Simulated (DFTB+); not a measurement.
## Energy and gradient calculation, with input and output: SiPNH$_{5}$F

The run: energy and gradient calculation of SiPNH$_{5}$F, SMILES F[SiH2]NP. Method and program: GFN1-xTB, R-SCC, dispersion built in, COSMO solvent thf (DFTB+ 25.1).

The geometry comes from this level: GFN2-xTB.

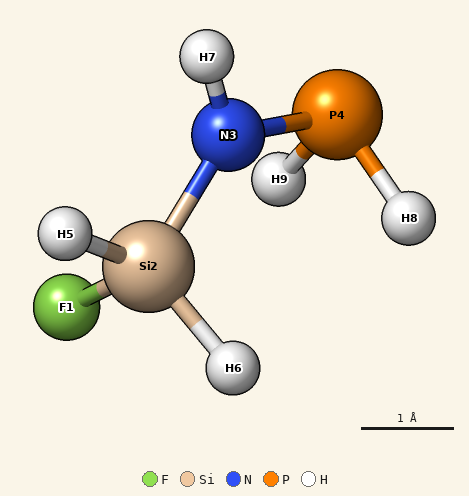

**Figure 1.** The structure (ball-and-stick view, seen at a tilt; atoms are numbered from 1 in the order of the input). Bond lengths as drawn: F–Si 1.61 Å, H–N 1.01 Å, H–P 1.41 Å, H–Si 1.45 Å, N–P 1.71 Å and N–Si 1.73 Å.

### Input file (dftb_in.hsd)
```
Geometry = GenFormat {
  <<< "mol.gen"
}
Hamiltonian = xTB {
  Method = "GFN1-xTB"
  Solvation = Cosmo {
    Solvent = fromName {
      "thf"
    }
    RadiiScaling {
      F = 1.1
      Si = 1.1
      N = 1.1
      P = 1.1
      H = 1.1
    }
    AngularGrid = 110
    FreeEnergyShift [kcal/mol] = 0.0
    Solver = DomainDecomposition {
      MaxMoment = 10
      Accuracy = 1e-08
    }
  }
}
Analysis {
  PrintForces = Yes
}
Options {
  WriteResultsTag = Yes
}
ParserOptions {
  ParserVersion = 14
}
```

### File mol.gen
```
9 C
F Si N P H
   1  1     -1.242850      1.522990     -0.648740
   2  2      0.282450      1.024930     -0.540590
   3  3      0.296410     -0.695540     -0.385750
   4  4     -0.340510     -1.660020      0.870110
   5  5      0.924080      1.332710     -1.801200
   6  5      0.765780      1.642730      0.681390
   7  5      0.678750     -1.240560     -1.140890
   8  5      0.203940     -0.934260      1.944820
   9  5     -1.568060     -0.992990      1.020850
```

Machine: 1 thread of AMD EPYC (Zen 3), 32 GiB of memory available, shared host.

Run as:
```bash
dftb+ > dftb.out
```

### Output
```
|  DFTB+ development version (commit: a23bfb2)

Reading input file 'dftb_in.hsd'
Parser version: 14

--------------------------------------------------------------------------------

Processed input in HSD format written to 'dftb_pin.hsd'

Starting initialization...
--------------------------------------------------------------------------------
OpenMP threads:              1
Chosen random seed:          237508619
Current stacksize:           unlimited
Mode:                        Static calculation
Self consistent charges:     Yes
SCC-tolerance:                 0.100000E-04
Max. scc iterations:                    100
Shell resolved Hubbard:      Yes
Spin polarisation:           No
Nr. of up electrons:            13.000000
Nr. of down electrons:          13.000000
Periodic boundaries:         No
Electronic solver:           Relatively robust
Mixer:                       Broyden mixer
Mixing parameter:                  0.200000
Nr. of chrg. vec. in memory:            100
Max. SCC-cycles:                        100
tblite library version:      0.3.0
-> parametrization:          GFN1-xTB
-> repulsion:                Yes
-> dispersion:               Yes
-> halogen bonding:          Yes
-> electrostatics:           Yes
   -> isotropic:             Yes
   -> anisotropic:           No
   -> third-order:           Yes
Electronic temperature:              0.950045E-03 H      0.258520E-01 eV
Initial charges:             Set automatically (system chrg:   0.000E+00)
Included shells:             F:  s, p
                            Si:  s, p, d
                             N:  s, p
                             P:  s, p, d
                             H:  s, s2
Solvation:                   conductor like screening model
Dielectric constant:           1.000000E+01
Free energy shift:             0.000000E+00 H      0.000000E+00 eV
Grid points:                   9.900000E+02 total           110 per atom
Solver:                      domain decomposition
SASA model:                  No
Solvated fields rescaled:    Yes
Extra options:
                             Mulliken analysis
                             Force calculation
Force type                   original

--------------------------------------------------------------------------------

***  Geometry step: 0

 iSCC Total electronic   Diff electronic      SCC error
    1   -0.15640826E+02    0.00000000E+00    0.13653797E+01
    2   -0.15709343E+02   -0.15640826E+02    0.90958001E+00
    3   -0.15713956E+02   -0.68517137E-01    0.49862679E+00
    4   -0.15740206E+02   -0.46129980E-02    0.24075133E+00
    5   -0.15740455E+02   -0.26250197E-01    0.47252137E-01
    6   -0.15740677E+02   -0.24847749E-03    0.12447611E-01
    7   -0.15740734E+02   -0.22216485E-03    0.65989023E-02
    8   -0.15740735E+02   -0.57064730E-04    0.46140605E-02
    9   -0.15740743E+02   -0.71663472E-06    0.39099167E-03
   10   -0.15740743E+02   -0.83351494E-05    0.68247176E-03
   11   -0.15740743E+02    0.16309861E-06    0.23032011E-03
   12   -0.15740743E+02   -0.16913922E-06    0.10656803E-03
   13   -0.15740743E+02   -0.13044115E-07    0.38982165E-05

Total Energy:                      -15.6526725808 H         -425.9309 eV
Extrapolated to 0K:                -15.6526725808 H         -425.9309 eV
Total Mermin free energy:          -15.6526725808 H         -425.9309 eV
Force related energy:              -15.6526725808 H         -425.9309 eV

Cavity information written to dftbp.cosmo

--------------------------------------------------------------------------------
--------------------------------------------------------------------------------
SCC                                    +       0.25 ( 94.1%)       0.26 ( 94.6%)
--------------------------------------------------------------------------------
Missing                                +       0.02 (  5.9%)       0.01 (  5.4%)
Total                                  =       0.27 (100.0%)       0.28 (100.0%)
--------------------------------------------------------------------------------
```

### File detailed.out
```
Fermi distribution function

Calculation with static geometry

********************************************************************************
 iSCC Total electronic   Diff electronic      SCC error
   13   -0.15740743E+02   -0.13044115E-07    0.38982165E-05
********************************************************************************

 Total charge:     0.00000000

 Atomic gross charges (e)
 Atom           Charge
    1      -0.28091011
    2       0.44087295
    3      -0.40581154
    4       0.07153721
    5      -0.03892619
    6      -0.04244477
    7       0.22996543
    8       0.01272699
    9       0.01299003

Nr. of electrons (up):     26.00000000
Atom populations (up)
 Atom       Population
    1       7.28091011
    2       3.55912705
    3       5.40581154
    4       4.92846279
    5       1.03892619
    6       1.04244477
    7       0.77003457
    8       0.98727301
    9       0.98700997

l-shell populations (up)
 Atom Sh.   l       Population
    1   1   0       1.77474176
    1   2   1       5.50616836
    2   1   0       1.14130398
    2   2   1       1.57223709
    2   3   2       0.84558598
    3   1   0       1.43433878
    3   2   1       3.97147275
    4   1   0       1.76703843
    4   2   1       2.93597113
    4   3   2       0.22545323
    5   1   0       1.04115687
    5   2   0      -0.00223068
    6   1   0       1.04468565
    6   2   0      -0.00224087
    7   1   0       0.74660224
    7   2   0       0.02343233
    8   1   0       0.97492850
    8   2   0       0.01234451
    9   1   0       0.97483715
    9   2   0       0.01217282

Orbital populations (up)
 Atom Sh.   l   m       Population  Label
    1   1   0   0       1.77474176  s
    1   2   1  -1       1.85322753  p_y
    1   2   1   0       1.84806120  p_z
    1   2   1   1       1.80487963  p_x
    2   1   0   0       1.14130398  s
    2   2   1  -1       0.47699540  p_y
    2   2   1   0       0.70116527  p_z
    2   2   1   1       0.39407642  p_x
    2   3   2  -2       0.10595194  d_xy
    2   3   2  -1       0.20121669  d_yz
    2   3   2   0       0.15245509  d_z2
    2   3   2   1       0.15467597  d_xz
    2   3   2   2       0.23128629  d_x2-y2
    3   1   0   0       1.43433878  s
    3   2   1  -1       1.22094873  p_y
    3   2   1   0       1.22111543  p_z
    3   2   1   1       1.52940860  p_x
    4   1   0   0       1.76703843  s
    4   2   1  -1       1.25341098  p_y
    4   2   1   0       0.79030278  p_z
    4   2   1   1       0.89225736  p_x
    4   3   2  -2       0.07855740  d_xy
    4   3   2  -1       0.05373391  d_yz
    4   3   2   0       0.03295586  d_z2
    4   3   2   1       0.04080167  d_xz
    4   3   2   2       0.01940440  d_x2-y2
    5   1   0   0       1.04115687  s
    5   2   0   0      -0.00223068  s2
    6   1   0   0       1.04468565  s
    6   2   0   0      -0.00224087  s2
    7   1   0   0       0.74660224  s
    7   2   0   0       0.02343233  s2
    8   1   0   0       0.97492850  s
    8   2   0   0       0.01234451  s2
    9   1   0   0       0.97483715  s
    9   2   0   0       0.01217282  s2

Fermi level:                        -0.3032610162 H           -8.2522 eV
Band energy:                       -14.6358205686 H         -398.2609 eV
TS:                                  0.0000000000 H            0.0000 eV
Band free energy (E-TS):           -14.6358205686 H         -398.2609 eV
Extrapolated E(0K):                -14.6358205686 H         -398.2609 eV
Input / Output electrons (q):     26.0000000000     26.0000000000

Energy H0:                         -15.7681457781 H         -429.0731 eV
Energy SCC:                          0.0333917125 H            0.9086 eV
Solvation energy:                   -0.0059888530 H           -0.1630 eV
Total Electronic energy:           -15.7407429187 H         -428.3274 eV
Repulsive energy:                    0.0910819092 H            2.4785 eV
Halogen correction energy:           0.0000000000 H            0.0000 eV
Total energy:                      -15.6526725808 H         -425.9309 eV
Extrapolated to 0:                 -15.6526725808 H         -425.9309 eV
Total Mermin free energy:          -15.6526725808 H         -425.9309 eV
Force related energy:              -15.6526725808 H         -425.9309 eV

Non-constrained calculation

SCC converged

Total Forces
    1      0.000956754178      0.002190866517     -0.000122513259
    2      0.001495285808      0.001099718111      0.000763670886
    3      0.007788711542      0.018816885980     -0.017430956835
    4     -0.007118295228     -0.019552683543      0.016516509075
    5     -0.001822808542      0.001500248284      0.003898019091
    6     -0.001320265201     -0.001058134427     -0.005055191026
    7      0.001464732230     -0.005733547126     -0.000127747170
    8      0.000509951598      0.001263729265      0.001304726554
    9     -0.001954066386      0.001472916939      0.000253482684

Maximal derivative component:        0.195527E-01 au

Dipole moment:    0.91657459   -0.26017577   -0.14841652 au
Dipole moment:    2.32970040   -0.66130090   -0.37723720 Debye
```

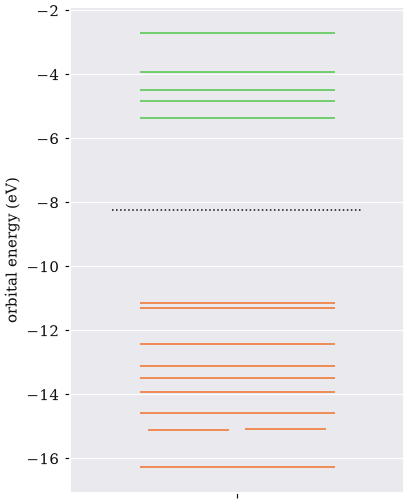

**Figure 2.** Orbital energies near the frontier; the dotted line parts filled from empty levels, and levels within 0.02 eV of each other stand side by side. Highest filled −11.14 eV, lowest empty −5.37 eV, 5.77 eV apart.

### Results in brief

- outcome: converged
- Mermin free energy: −15.652673 hartree
- solvation energy: −0.005989 hartree
- basis functions: 36
- largest force: 1.378 eV/Å
- HOMO: −11.14 eV
- LUMO: −5.37 eV
- dipole moment: 2.45 D
- peak memory: 0.071 GiB

### Remarks

Settings chosen away from the usual ones: angular_grid.

Timing: the DFTB+ run behind this (9 atoms in its input) took 0.32 s (wall time) on one thread of AMD EPYC 7R43 (Zen 3). The machine was shared with other jobs, which can slow a run.
